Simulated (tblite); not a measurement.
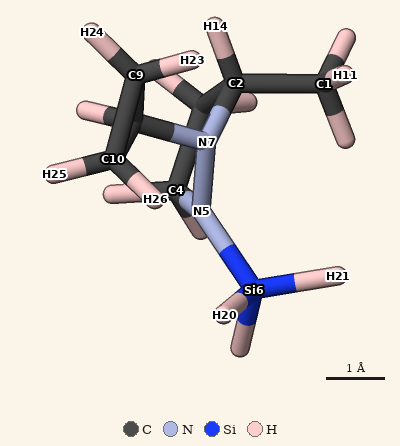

*The structure as given in the input (stick view, seen at a tilt; atoms are numbered from 1 in the order of the input).*

Bond lengths as drawn: C–C 1.50 to 1.55 Å, C–H 1.08 to 1.10 Å, C–N 1.44 to 1.46 Å, H–Si 1.46 to 1.47 Å, N–N 1.42 Å and N–Si 1.72 Å.

**C$_{7}$H$_{16}$N$_{2}$Si: frequency calculation**

The run: frequency calculation of C$_{7}$H$_{16}$N$_{2}$Si. Method and program: GFN2-xTB harmonic vibrations, gas phase (tblite 0.8.0).

Input
```
{"job": {"kind": "ir", "xc": "GFN2-xTB", "basis": "xTB"}, "charge": 0, "multiplicity": 1}
C      0.044974     2.074455     1.218031
C     -0.139613     1.358127    -0.115659
C      1.124373     1.463081    -1.002886
C      1.773137     0.073463    -0.873692
N      0.976383    -0.621036     0.121009
Si     1.514201    -1.425183     1.538094
N     -0.331982    -0.074352     0.119583
C     -1.166201    -0.703453    -0.867433
C     -2.642298    -0.703231    -0.607645
C     -1.857840    -1.970727    -0.467482
H     -0.805242     1.874697     1.864656
H      0.125277     3.147709     1.061621
H      0.945142     1.719800     1.712469
H     -1.024991     1.755722    -0.620268
H      1.784768     2.249835    -0.643690
H      0.862383     1.680046    -2.037708
H      2.813672     0.120467    -0.556343
H      1.731753    -0.466132    -1.829252
H      2.906482    -1.779553     1.257130
H      0.679986    -2.615444     1.711397
H      1.450487    -0.621912     2.768416
H     -0.840138    -0.617374    -1.905422
H     -2.981961    -0.222694     0.296055
H     -3.311974    -0.594374    -1.447350
H     -1.980477    -2.744430    -1.209714
H     -1.671345    -2.334893     0.529358
```

The first line tells a small driver script what to run in tblite; the rest is the geometry in Å.

Machine: 1 CPU thread, shared host.

Run as:
```bash
OMP_NUM_THREADS=1 python <driver script> task.json out
```

What the program printed
```
mode    cm-1     km/mol
  1     -71.1      0.83
  2      40.0      0.07
  3      51.5      0.10
  4      91.0      0.18
  5     130.5      1.58
  6     156.8      0.03
  7     210.9      0.16
  8     227.3      0.70
  9     267.6      4.04
 10     308.6      1.96
 11     361.4      0.58
 12     445.1      5.29
 13     474.9      2.40
 14     540.8      9.75
 15     567.2     65.23
 16     601.9     87.06
 17     707.8      4.73
 18     757.1    190.57
 19     763.6     37.83
 20     796.6     67.08
 21     803.4    144.43
 22     829.0    150.44
 23     838.0    131.56
 24     845.6     33.74
 25     881.8     43.70
 26     903.0      0.94
 27     966.5      2.34
 28     983.9      7.29
 29    1003.9      4.08
 30    1021.2      2.53
 31    1031.0      2.98
 32    1060.8     12.18
 33    1067.3      0.51
 34    1075.1      4.97
 35    1090.0     27.02
 36    1096.3      3.89
 37    1102.5      7.14
 38    1141.1     27.60
 39    1154.3      2.56
 40    1159.8     16.27
 41    1174.2     27.52
 42    1206.5      4.50
 43    1246.1      4.11
 44    1253.4     55.07
 45    1258.4     12.34
 46    1280.8      2.02
 47    1297.0     15.21
 48    1325.9     11.34
 49    1362.6     19.19
 50    1400.6      6.52
 51    1422.5      0.17
 52    1478.2      5.26
 53    1480.1      3.07
 54    1488.8      1.52
 55    1495.8      3.23
 56    1506.3      0.32
 57    2175.4    385.65
 58    2244.2    418.93
 59    2247.2    162.24
 60    2877.3     54.67
 61    2923.3     78.45
 62    2946.2     42.38
 63    2994.8     28.67
 64    3001.4     60.20
 65    3016.8     28.69
 66    3032.1     47.78
 67    3046.7     29.38
 68    3050.8     22.74
 69    3086.2     27.82
 70    3091.9     21.83
 71    3108.2     15.11
 72    3125.1     41.23
```

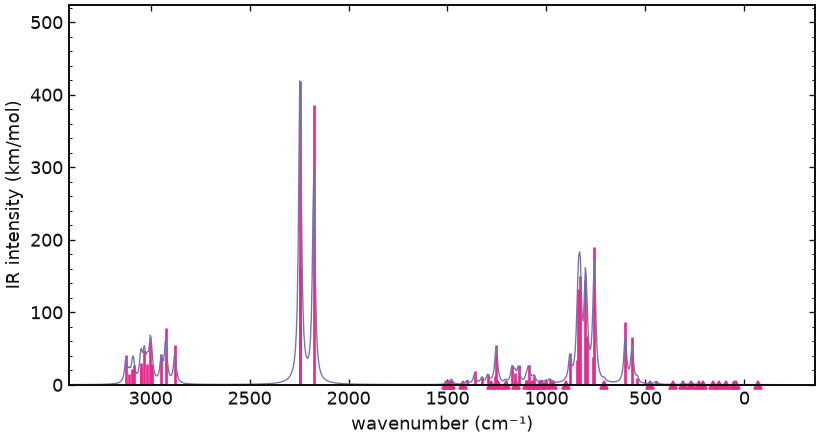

*Harmonic infrared spectrum, unscaled: sticks (degenerate modes added up, dark ones marked on the axis) with a Lorentzian envelope of 16 cm⁻¹ full width, scaled to the tallest stick; imaginary modes are drawn at negative wavenumbers.*

72 modes from 71i to 3125 cm⁻¹, 1 imaginary beyond 8i (71i cm⁻¹): not a clean minimum; so soft a mode can be a shallow saddle, an incomplete relaxation or noise of the force constants. The strongest line is at 2244 cm⁻¹ (419 km/mol).

Summary

- outcome: converged
- total energy: −835.8931 eV
- zero-point energy: 136.0960 kcal/mol
- wall time: 1.5 s
- peak memory: 0.18 GiB

Hardware: one thread of Arm Neoverse V1. The machine was shared with other jobs.
